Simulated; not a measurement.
## InP (4H polytype, cell built by hand): band edges, effective masses and transport

Wanted: the gap, valleys, effective masses and constant-relaxation-time transport of InP (4H polytype, cell built by hand).

Program: an electronic-structure code. Level of theory: DFT r2SCAN, scalar-relativistic, plane waves, PAW; PAW set soft_1. Results are calculated unless marked as measured.

**1. Set-up**

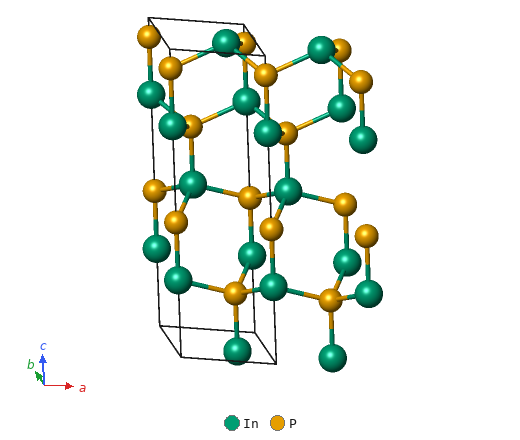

The starting structure, seen slightly off an axis (indium teal, phosphorus orange). 2×1×1 cells are drawn. Some periodic images of atoms are drawn too.

**2. A first look on a coarse mesh**

A coarse mesh with broad smearing shows cheaply whether there is a gap and how far the cell is from rest. The later settings follow from it.

The input, input.yaml:

```yaml
crystal:
  lattice:
    - [4.15, 0.0, 0.0]
    - [-2.075, 3.594005, 0.0]
    - [0.0, 0.0, 13.553843]
  atoms:
    - { symbol: In, position: [0.666667, 0.333333, 0.0] }
    - { symbol: In, position: [0.0, 0.0, 0.25] }
    - { symbol: In, position: [0.333333, 0.666667, 0.5] }
    - { symbol: In, position: [0.0, 0.0, 0.75] }
    - { symbol: P, position: [0.666667, 0.333333, 0.1875] }
    - { symbol: P, position: [0.0, 0.0, 0.4375] }
    - { symbol: P, position: [0.333333, 0.666667, 0.6875] }
    - { symbol: P, position: [0.0, 0.0, 0.9375] }
kpoints:
  mp_grid: { grid: [6, 6, 2] }
hamiltonian:
  xc: r2scan
  pseudopotentials: { kind: paw, paw: { folder: soft_1 } }
scf:
  occupations: { method: gaussian, width: 0.1 }
output:
  forces: true
  stress: true
  eigenvalues: true
```

Started as:

```bash
$ dft run input.yaml --threads 4 --pin off --max-ram 10240MiB --backend cpu --events-out ev --progress --plain --runs-dir out
```

Numbers of over 12 decimals in the logs are rounded to 6 here.

The log of the run:

```text
Warning: the atoms were moved onto the symmetric positions of the space group found under crystal.symmetry.tolerance 1.0e-5 (fractional; no operation is sought that the atoms, as they stand in a round, miss by more than twice it, and no atom is moved by as much as it), and the run uses the moved positions. Before a round's move an operation carried an atom to 4.15e-6 Å from where it should land, the largest such dist [...]
Engine: dft, x86_64-unknown-linux-gnu
Pseudopotentials: kind: paw
Pseudopotential: In, paw, valence charge 13, recommended cutoff 500 eV (meta_gga), soft_1/In.paw
Pseudopotential: P, paw, valence charge 5, recommended cutoff 500 eV (meta_gga), soft_1/P.paw
Functional definition: r2SCAN
  parameter k0 = 0.174
  parameter k1 = 0.065
  parameter a1 = 4.9479
  exchange = r2scan_x(k0 = k0, k1 = k1, a1 = a1)
  correlation = r2scan_c
Crystal: 8 atoms, lattice volume = 202.157 Å³
Basis set: ecut = 500 eV, 5107 PW (Γ), exchange–correlation on 128×128×400 points (64 copies of the dense FFT grid, shifted against one another)
Bands: 44, of which v1, the nominal top of the filled ones, is band 36 counted from 1 (35 counted from 0)
Symmetry: 12 space group operations
Space group: P63mc (ITA 186), of the structure as read, at distance tolerance 5.9e-5 Å
k-points: 14 of 72
Non-local potential: In, projectors of the file, l = 0: 2, l = 1: 2, l = 2: 2, l = 3: 1
Non-local potential: P, projectors of the file, l = 0: 2, l = 1: 2, l = 2: 1
PAW form: soft (Blöchl's): semilocal exchange-correlation on the pseudo side does not see the compensation charge
PAW frozen core: In, regenerated for the run's functional (the file was generated under x = pbe(κ = 0.804, μ = 0.219515), c = pbe(β = 0.066725))
PAW frozen core: P, regenerated for the run's functional (the file was generated under x = pbe(κ = 0.804, μ = 0.219515), c = pbe(β = 0.066725))
PAW one-centre angular grid: In, 590 points (default); XC on 160 Gauss nodes
PAW one-centre angular grid: P, 302 points (default); XC on 160 Gauss nodes
Initial density: superposition of atomic densities (chi_scale 0.1, normalization cell, long waves kept (reshape's long-wave potential 0.00 eV rms))
Initial wavefunctions: pseudopotential atomic-orbital guess
Functional: x = r2scan, c = r2scan; τ floored in thin density (d = 2e-4 eV/Å³)
SCF iter   1: F=—  HF=-25487.498244 eV  |F-HF|=—  |Δ(HF+E_count)|=         —  Δρ=3.59e-2  dr2=3.32e0  dr2_τ=9.72e-2  ethr=3.10e-3  ⟨swp⟩=8.6  Hψ=2889  notcnv=0
preconditioner: auto → Resta (q_TF=auto, 2.297 Å⁻¹)  ε∞=3.6  [insulator: Δε(μ)=1.288 eV  Ē_g=13.812 eV  σ=0.100 eV  W_gap=1.00  n_scr=50 (ndim 8)  ℏωp=22.2 eV  f_vac=0.000  D(μ)=0.00/eV (n_scr^D=0)  ε∞_Penn≈3.6]
SCF iter   2: F=—  HF=-25487.098900 eV  |F-HF|=—  |Δ(HF+E_count)|=   3.99e-1  Δρ=2.02e-2  dr2=8.03e-1  dr2_τ=5.19e-3  ethr=3.10e-3  ⟨swp⟩=2.0  Hψ=912  notcnv=0  defer=41
SCF iter   3: F=—  HF=-25487.145543 eV  |F-HF|=—  |Δ(HF+E_count)|=   4.66e-2  Δρ=3.98e-3  dr2=4.00e-2  dr2_τ=9.86e-4  ethr=1.11e-3  ⟨swp⟩=2.4  Hψ=793  notcnv=0  defer=13
automatic band count: iteration 3 solves 42 bands in place of 44: the levels show a gap, and the empty bands left out lie too high to hold charge; the band table lists the bands solved (type scf.n_extra_bands for more)
SCF iter   4: F=—  HF=-25487.150578 eV  |F-HF|=—  |Δ(HF+E_count)|=   5.04e-3  Δρ=8.32e-4  dr2=2.30e-3  dr2_τ=5.52e-5  ethr=5.56e-5  ⟨swp⟩=2.2  Hψ=854  notcnv=0  defer=13
SCF iter   5: F=—  HF=-25487.151027 eV  |F-HF|=—  |Δ(HF+E_count)|=   4.49e-4  Δρ=3.01e-4  dr2=1.46e-4  dr2_τ=2.46e-6  ethr=3.20e-6  ⟨swp⟩=2.0  Hψ=1070  notcnv=0  defer=13
SCF iter   6: F=—  HF=-25487.151075 eV  |F-HF|=—  |Δ(HF+E_count)|=   4.84e-5  Δρ=3.93e-5  dr2=4.21e-6  dr2_τ=8.11e-8  ethr=2.03e-7  ⟨swp⟩=2.3  Hψ=1083  notcnv=0  defer=13
SCF iter   7: F=—  HF=-25487.151103 eV  |F-HF|=—  |Δ(HF+E_count)|=   2.75e-5  Δρ=7.18e-6  dr2=1.60e-7  dr2_τ=2.93e-9  ethr=5.84e-9  ⟨swp⟩=2.7  Hψ=1240  notcnv=0  defer=13
SCF iter   8: F=-25487.151103 eV  HF=-25487.151103 eV  |F-HF|=2.23e-8  |Δ(HF+E_count)|=   6.29e-8  Δρ=2.79e-6  dr2=3.28e-8  dr2_τ=5.82e-10  ethr=1.39e-10  ⟨swp⟩=10.9  Hψ=2884  notcnv=0
SCF 1 converged in 8 iterations: F = -25487.151103 eV  dr2 = 3.28e-8
  greatest PAW one-centre occupation: 0.981 electrons in one spin orbital (limit 2), on the In atom at site 2 (counted from 0), in its partial waves of l = 2
SCF converged after 8 iterations
Free energy (F): -25487.151103 eV
Harris-Foulkes:  -25487.151103 eV  (|F-HF|=2.23e-8)
Internal energy: -25487.151103 eV  (E = F + TS)
E sigma→0 (E₀):  -25487.151103 eV
Fermi energy:    7.414959 eV
--- Per-component energies (eV) ---
  E_band       = -246.735026
  E_kinetic    = 1150.126677
  E_local      = -5344.041994  (includes V_loc(G=0)·N_el)
  E_nonlocal   = 1436.954385
  E_hartree    = 2148.950651
  E_xc         = -797.779726
  E_vxc        = -638.333345  (∫ρ·V_xc dr)
  E_paw        = -19211.214338  (= ΣΔE_a)
  E_vpaw       = -1186.783035  (= ΣTr[D̂ρ^β])
  E_aug_tail   = -0.000324  (compensation charges beyond the density's cutoff)
  E_vtau       = 37.440023  (kinetic-family band-sum trace: ∫τ·v_τ [+ j·A + Jᵃ·Aᵃ] dr)
  E_ewald      = -4873.645262
  E_core_change = 3.498829  (= ΣΔE_core)
  E_smearing   = -0.000000  (= −TS)
  E_closure    = 0.000000  (closes the sum)
  Σ components = -25487.151103   (vs F -25487.151103, Δ=0.00e0)
--- Forces (eV/Å), atoms counted from 1 ---
  atom   1  In     0.00000000    -0.00000000    -0.02586445
  atom   2  In    -0.00000000     0.00000000     0.00862859
  atom   3  In    -0.00000000     0.00000000    -0.02586445
  atom   4  In     0.00000000    -0.00000000     0.00862859
  atom   5  P      0.00000000    -0.00000000     0.05494552
  atom   6  P      0.00000000    -0.00000000    -0.03769910
  atom   7  P     -0.00000000     0.00000000     0.05494552
  atom   8  P      0.00000000     0.00000000    -0.03769910
  max |Σ_I F_I| component: 2.11e-5 eV/Å
--- Stress (GPa, compression-positive) ---
        1.291607       0.000000      -0.000000
       -0.000000       1.291607       0.000000
       -0.000000       0.000000       1.569507
  P = ⅓ Tr σ = 1.3842 GPa (13.842 kbar)
--- Band table (eV; the first three rows and the last of 14) ---
  k-point 0: bands = [... 32 lower, 6.2612, 6.7767, 6.8221, 6.8221, 8.0020, 8.5190, 8.8473, 9.1432, ... 2 higher]
  k-point 1: bands = [... 32 lower, 6.6327, 6.6327, 6.6327, 6.6327, 8.6387, 8.6387, 8.9565, 8.9565, ... 2 higher]
  k-point 2: bands = [... 32 lower, 5.8516, 5.8738, 6.4663, 6.5450, 9.1791, 9.5338, 9.7290, 10.1746, ... 2 higher]
  k-point 13: bands = [... 32 lower, 4.7511, 4.7511, 4.9965, 4.9965, 9.6929, 9.6929, 10.6627, 10.6627, ... 2 higher]
```

Run time: 15 s. Hardware: 4 threads of Intel Xeon at 2.50GHz (Skylake/Cascade Lake), shared host; peak memory 0.86 GiB; 40 s of CPU time.

In the SCF lines HF is the Harris–Foulkes energy and dr2 the Hartree energy of the density residual, in eV; the loop may stop once dr2 is under the threshold and the program's other checks hold. Hψ counts applications of the Hamiltonian.

This step gave:

- free energy: -25487.1511 eV
- pressure: 1.384 GPa
- energy per atom: -3185.8939 eV
- volume per atom: 25.27 Å³/atom
- VBM k: 0, 0, 0
- CBM k: 0, 0, 0
- gap on the ground-state mesh: 1.180 eV
- direct gap on the ground-state mesh: 1.180 eV

Force by atom:

| atom | x (eV/Å) | y (eV/Å) | z (eV/Å) | size |
| --- | --- | --- | --- | --- |
| In1 | 0.0000 | 0.0000 | -0.0259 | 0.0259 |
| In2 | 0.0000 | 0.0000 | 0.0086 | 0.0086 |
| In3 | 0.0000 | 0.0000 | -0.0259 | 0.0259 |
| In4 | 0.0000 | 0.0000 | 0.0086 | 0.0086 |
| P5 | 0.0000 | 0.0000 | 0.0549 | 0.0549 |
| P6 | 0.0000 | 0.0000 | -0.0377 | 0.0377 |
| P7 | 0.0000 | 0.0000 | 0.0549 | 0.0549 |
| P8 | 0.0000 | 0.0000 | -0.0377 | 0.0377 |

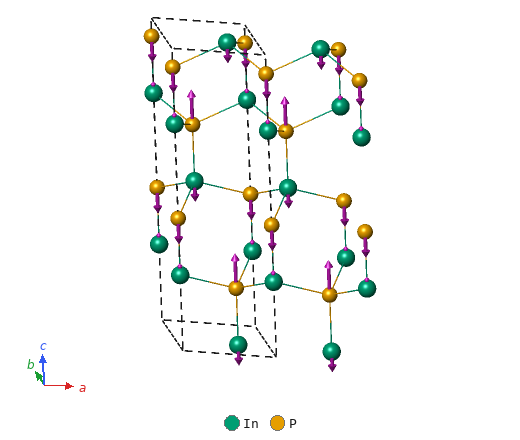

Force as arrows, the longest 0.0549 eV/Å. 2×1×1 cells are drawn. Some periodic images of atoms are drawn too.

The cell starts compressed (1.4 GPa), and the mesh shows a gap of 1.18 eV.

**3. Relaxation**

Gaps and masses hang on the geometry, which is therefore relaxed at this level first.

Changes to input.yaml since step 2:

```diff
@@ -20,3 +20,3 @@
 scf:
-  occupations: { method: gaussian, width: 0.1 }
+  occupations: { method: gaussian, width: 0.02 }
 output:
@@ -25 +25,10 @@
   eigenvalues: true
+  write_density: true
+  write_potential: true
+  elf: true
+  volumetric_format: npy
+relax:
+  adjacent_minimum: "off"
+  f_tol: 0.005
+  max_steps: 80
+  cell: { stress_tol: 0.05 }
```

The log of the run:

```text
[...]
Crystal: 8 atoms, lattice volume = 202.157 Å³
Basis set: ecut = 500 eV, 5107 PW (Γ), exchange–correlation on 128×128×400 points (64 copies of the dense FFT grid, shifted against one another)
Bands: 44, of which v1, the nominal top of the filled ones, is band 36 counted from 1 (35 counted from 0)
Symmetry: 12 space group operations
[...]
k-points: 14 of 72
[...]
SCF iter   1: F=—  HF=-25487.498223 eV  |F-HF|=—  |Δ(HF+E_count)|=         —  Δρ=3.59e-2  dr2=3.32e0  dr2_τ=9.71e-2  ethr=3.10e-3  ⟨swp⟩=9.5  Hψ=2943  notcnv=0
[...]
SCF iter   8: F=-25487.151103 eV  HF=-25487.151103 eV  |F-HF|=2.38e-8  |Δ(HF+E_count)|=   5.78e-8  Δρ=2.78e-6  dr2=3.36e-8  dr2_τ=5.48e-10  ethr=1.39e-10  ⟨swp⟩=19.1  Hψ=5034  notcnv=0
SCF 1 converged in 8 iterations: F = -25487.151103 eV  dr2 = 3.36e-8
[...]
relax step   1: F+E_penalty+E_count = -25487.15110283 eV  Δ(F+E_penalty+E_count) = +0.000e0 eV  max|allowed force component| = 5.494e-2 eV/Å  Δτ_max = 0.0000 Å  P = +1.384 GPa  Ω = 202.157 Å³  (8 SCF iters, dr2 threshold 1.00e-7 eV, accepted)
Crystal: 8 atoms, lattice volume = 207.445 Å³
Basis set: ecut = 500 eV, 5251 PW (Γ), exchange–correlation on 128×128×400 points (64 copies of the dense FFT grid, shifted against one another)
[...]
iter 1 solved again at ethr=3.47e-6 eV; its pass at ethr=3.10e-3 eV (dr2=2.50e-3 eV) is discarded
[...]
SCF iter   8: F=-25487.166095 eV  HF=-25487.166096 eV  |F-HF|=1.13e-7  |Δ(HF+E_count)|=   9.27e-8  Δρ=8.90e-6  dr2=2.54e-7  dr2_τ=2.54e-9  ethr=1.11e-9  ⟨swp⟩=11.8  Hψ=4616  notcnv=0
SCF 2 converged in 8 iterations: F = -25487.166095 eV  dr2 = 2.54e-7
relax step   2: F+E_penalty+E_count = -25487.16609543 eV  Δ(F+E_penalty+E_count) = -1.499e-2 eV  max|allowed force component| = 3.532e-2 eV/Å  Δτ_max = 0.0076 Å  P = -0.435 GPa  Ω = 207.445 Å³  energy of the carried Pulay correction = -2.781e-4 eV  (8 SCF iters, dr2 threshold 8.00e-7 eV, accepted)
Crystal: 8 atoms, lattice volume = 206.175 Å³
Basis set: ecut = 500 eV, 5227 PW (Γ), exchange–correlation on 128×128×400 points (64 copies of the dense FFT grid, shifted against one another)
[...]
SCF iter   5: F=-25487.168220 eV  HF=-25487.168220 eV  |F-HF|=2.34e-7  |Δ(HF+E_count)|=   3.98e-7  Δρ=1.07e-5  dr2=4.36e-7  dr2_τ=5.00e-9  ethr=9.26e-10  ⟨swp⟩=13.4  Hψ=5376  notcnv=0
SCF 3 converged in 5 iterations: F = -25487.168220 eV  dr2 = 4.36e-7
relax step   3: F+E_penalty+E_count = -25487.16821953 eV  Δ(F+E_penalty+E_count) = -2.124e-3 eV  max|allowed force component| = 3.062e-3 eV/Å  Δτ_max = 0.0039 Å  P = -0.021 GPa  Ω = 206.175 Å³  energy of the carried Pulay correction = -2.120e-4 eV  (5 SCF iters, dr2 threshold 6.67e-7 eV, accepted)
[...]
SCF iter   6: F=-25487.168442 eV  HF=-25487.168442 eV  |F-HF|=1.09e-11  |Δ(HF+E_count)|=  1.09e-10  Δρ=4.88e-8  dr2=8.34e-12  dr2_τ=1.19e-13  ethr=1.00e-12  ⟨swp⟩=7.6  Hψ=3111  notcnv=0
SCF 4 converged in 6 iterations: F = -25487.168442 eV  dr2 = 8.34e-12
relax step   4: F+E_penalty+E_count = -25487.16844196 eV  Δ(F+E_penalty+E_count) = -2.224e-4 eV  max|allowed force component| = 3.087e-3 eV/Å  Δτ_max = 0.0000 Å  P = -0.020 GPa  Ω = 206.175 Å³  stress off target by 3.12e-2 GPa  SCF on the basis re-selected at this cell (its energy is not comparable with the rows above)  (6 SCF iters)
basis re-selected at this cell: Δ(F+E_penalty+E_count) = -2.224e-4 eV, ΔP = +0.001 GPa vs the last step (what re-selecting the basis moved, of the pressure what is left beyond the Pulay correction that the steps carried, after the strain that the cell walked since its last selection, with what the two solves' SCF thresholds leave and, on support functions, any second-order correction that the steps lacked; it is no m [...]
SCF converged after 6 iterations
Free energy (F): -25487.168442 eV
[...]
Internal energy: -25487.168442 eV  (E = F + TS)
E sigma→0 (E₀):  -25487.168442 eV
Fermi energy:    7.105947 eV
[...]
--- Forces (eV/Å), atoms counted from 1 ---
  atom   1  In     0.00000000     0.00000000     0.00308851
  atom   2  In     0.00000000    -0.00000000    -0.00155790
  atom   3  In     0.00000000    -0.00000000     0.00308851
  atom   4  In    -0.00000000     0.00000000    -0.00155790
  atom   5  P      0.00000000     0.00000000     0.00060986
  atom   6  P      0.00000000     0.00000000    -0.00213629
  atom   7  P      0.00000000    -0.00000000     0.00060986
  atom   8  P      0.00000000    -0.00000000    -0.00213629
  max |Σ_I F_I| component: 8.35e-6 eV/Å
--- Stress (GPa, compression-positive) ---
       -0.031203       0.000000      -0.000000
        0.000000      -0.031203      -0.000000
       -0.000000      -0.000000       0.002810
  P = ⅓ Tr σ = -0.0199 GPa (-0.199 kbar)
--- Band table (eV; the first three rows and the last of 14) ---
  k-point 0: bands = [... 32 lower, 6.0307, 6.5262, 6.5761, 6.5761, 7.6355, 8.2364, 8.5526, 8.8373, ... 4 higher]
  k-point 1: bands = [... 32 lower, 6.3937, 6.3937, 6.3937, 6.3937, 8.3514, 8.3514, 8.6208, 8.6208, ... 4 higher]
  k-point 2: bands = [... 32 lower, 5.6422, 5.6537, 6.2273, 6.3063, 8.8379, 9.2621, 9.4374, 9.8624, ... 4 higher]
  k-point 13: bands = [... 32 lower, 4.5556, 4.5556, 4.8006, 4.8006, 9.4413, 9.4413, 10.3616, 10.3616, ... 4 higher]
--- Relaxed structure (3 steps of the walk, 3 accepted, 1 SCFs on fresh bases) ---
  F+E_penalty+E_count = -25487.16844196 eV   max|allowed force component| = 3.087e-3 eV/Å   (the final SCF, on the basis selected at the relaxed cell)
  cell:  # Å, volume = 206.1748 Å³
    - [4.174864, -4.60083520859101e-19, -1.056105749651401e-18]
    - [-2.087432, 3.615538, 5.280528748257009e-19]
    - [-3.4492270770909224e-18, 0, 13.659044]
  atoms:
    - { symbol: In, position: [0.666667, 0.333333, -4.092596552337208e-5] }
    - { symbol: In, position: [0, 0, 0.250092] }
    - { symbol: In, position: [0.333333, 0.666667, 0.499959] }
    - { symbol: In, position: [0, 0, 0.750092] }
    - { symbol: P, position: [0.666667, 0.333333, 0.187716] }
    - { symbol: P, position: [0, 0, 0.437233] }
    - { symbol: P, position: [0.333333, 0.666667, 0.687716] }
    - { symbol: P, position: [0, 0, 0.937233] }
```

The job ended after 70 s (4 threads; peak memory 0.93 GiB; 3.1 min of CPU time).

Step by step:

| step | energy less that of the first step (eV) | largest force component (eV/Å) | pressure (GPa) | volume (Å³) |
| --- | --- | --- | --- | --- |
| 1 | 0.0000 | 0.0549 | 1.38 | 202.16 |
| 2 | -0.0150 | 0.0353 | -0.43 | 207.44 |
| 3 | -0.0171 | 0.0031 | -0.02 | 206.17 |
| 4* | -0.0173 | 0.0031 | -0.02 | 206.17 |

Relaxation steps marked * repeat the geometry before them on a plane-wave basis chosen anew for their cell, so energy and pressure can jump there.

Forces are held to the 12 operations that the run works with; a distortion that breaks them can't arise in this run.

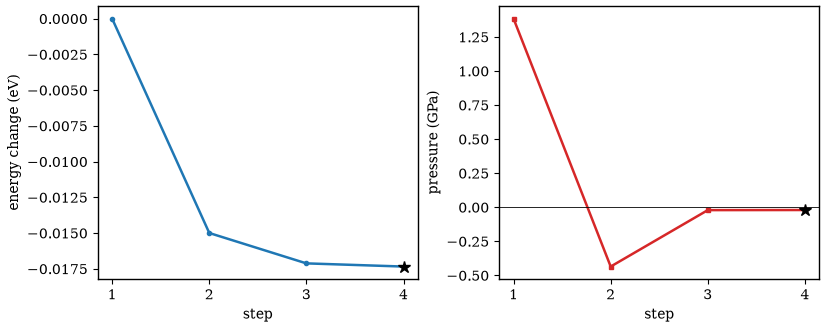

Energy and pressure along the relaxation. Stars mark steps on a basis chosen anew.

| conventional cell, symmetrised | before | after | change |
| --- | --- | --- | --- |
| a (Å) | 4.150 | 4.175 | +0.6 % |
| b (Å) | 4.150 | 4.175 | +0.6 % |
| c (Å) | 13.554 | 13.659 | +0.8 % |
| volume (Å³/atom) | 25.27 | 25.77 | +2.0 % |

Final coordinates:

```cif
data_structure
_symmetry_space_group_name_H-M 'P 1'
_symmetry_Int_Tables_number 1
_cell_length_a 4.1749
_cell_length_b 4.1749
_cell_length_c 13.6590
_cell_angle_alpha 90.000
_cell_angle_beta 90.000
_cell_angle_gamma 120.000
_cell_volume 206.17
loop_
_atom_site_label
_atom_site_type_symbol
_atom_site_fract_x
_atom_site_fract_y
_atom_site_fract_z
_atom_site_occupancy
In1 In 0.66667 0.33333 0.99996 1
In2 In 0.00000 0.00000 0.25009 1
In3 In 0.33333 0.66667 0.49996 1
In4 In 0.00000 0.00000 0.75009 1
P5 P 0.66667 0.33333 0.18772 1
P6 P 0.00000 0.00000 0.43723 1
P7 P 0.33333 0.66667 0.68772 1
P8 P 0.00000 0.00000 0.93723 1
```

This step gave:

* free energy: -25487.1684 eV
* pressure: -0.01987 GPa
* energy per atom: -3185.8961 eV
* volume per atom: 25.77 Å³/atom
* gap on the ground-state mesh: 1.059 eV
* direct gap on the ground-state mesh: 1.059 eV

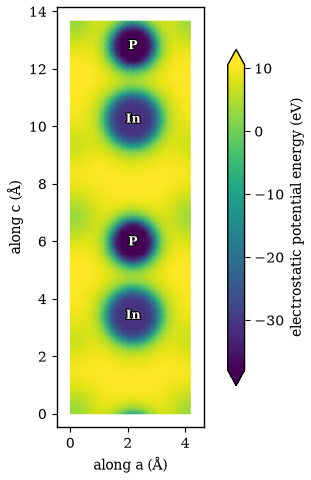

Electrostatic potential energy in the ac plane at fractional y = 0.000, with atoms of In and P within 0.2 Å of it. With pseudopotentials it is smooth inside the atoms' cores, unlike the true potential. The map starts off the cell's origin, so that atoms lie inside it.

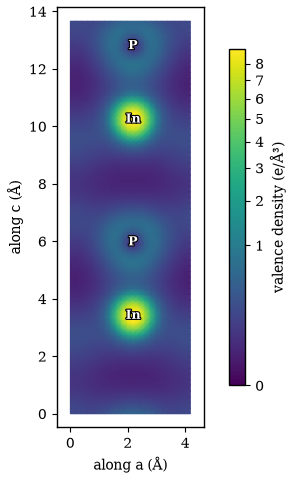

Valence density in the ac plane at fractional y = 0.000, with atoms of In and P within 0.2 Å of it. It is the smooth field of the valence electrons, not physical close to the nuclei. The map starts off the cell's origin, so that atoms lie inside it. The colour scale is stretched toward low values.

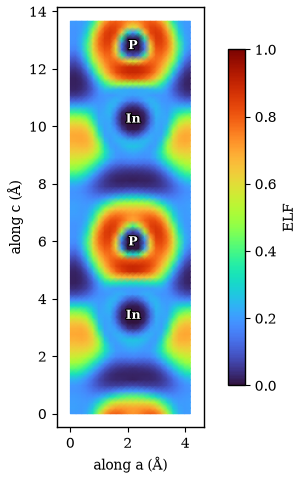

ELF in the ac plane at fractional y = 0.000, with atoms of In and P within 0.2 Å of it. It is the smooth field of the valence electrons, not physical close to the nuclei. The map starts off the cell's origin, so that atoms lie inside it.

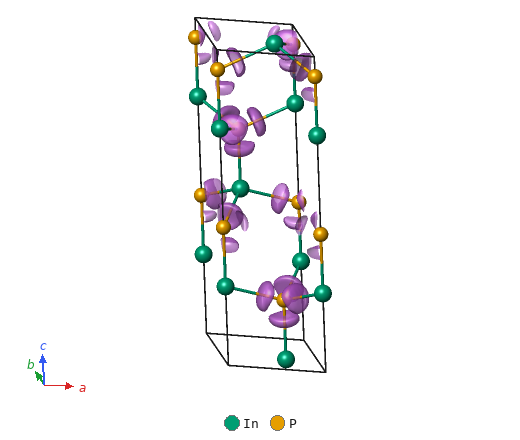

Surface of ELF = 0.82.

The relaxation ends with a largest force component of 0.0031 eV/Å and a pressure of -0.02 GPa.

(Continued in part 2 of 3.)

[Launcher and loader lines and one remark on files are left out of these logs.]

[Logs are printed without paths, hosts, clocks, repeated set-up lines and the standing remarks that a program may print on its own settings, such as how far it seeks lower states.]

[Hosts, paths, dates, database ids (printed as entryN), source tags and the programs' standing remarks are cut or masked in the printed files.]
